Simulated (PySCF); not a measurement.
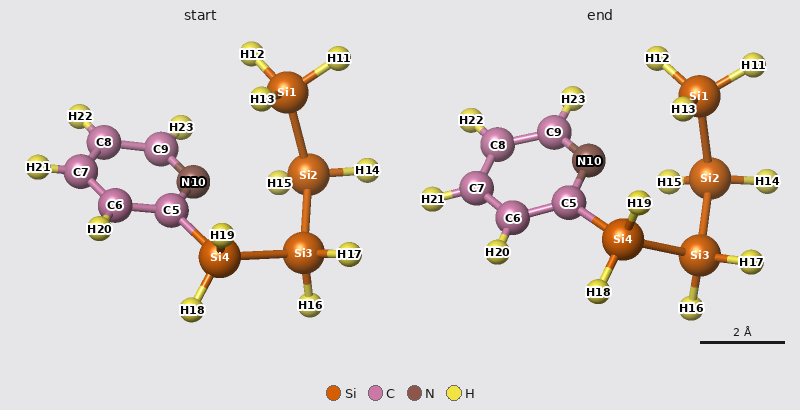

The structure of C₅H₁₃NSi₄ before (left) and after (right) a relaxation, at one scale.

Style: ball-and-stick. Shown at a tilt.

The start comes from GFN2-xTB. Its atoms were then displaced at random by about 0.01 Å.

Level of theory: PBE0-D3(BJ)/def2-SVP geometry optimisation, gas phase in PySCF 2.14.0, density-fitted response routines. 

Describe what moved and what it gained.

The atom that moves furthest after the best rigid fit is H21 (1.01 Å). Largest moves by element: H 1.01 Å, N 0.63 Å, C 0.54 Å, Si 0.46 Å. Near-neighbour distances that change, for instance: Si1–Si2 2.290 → 2.346 Å, Si4–H18 1.444 → 1.497 Å, Si3–H17 1.452 → 1.498 Å, C9–H23 1.050 → 1.096 Å. Among the angles between lasting bonds that change: H14–Si2–H15 100.6° → 107.1°, Si1–Si2–Si3 114.8° → 109.3°, Si3–Si4–H18 118.9° → 113.5°. Among other motions, torsion angles change about Si4–C5 by about 40°. Over 13 geometry steps the energy falls by 0.411 eV.

Cost: the PBE0-D3(BJ)/def2-SVP geometry optimisation behind this (23 atoms in its input) took 8.1 min (wall time) on one thread of Arm Neoverse V1, with a peak memory of 1.2 GiB. The host was shared, so the time is rough.
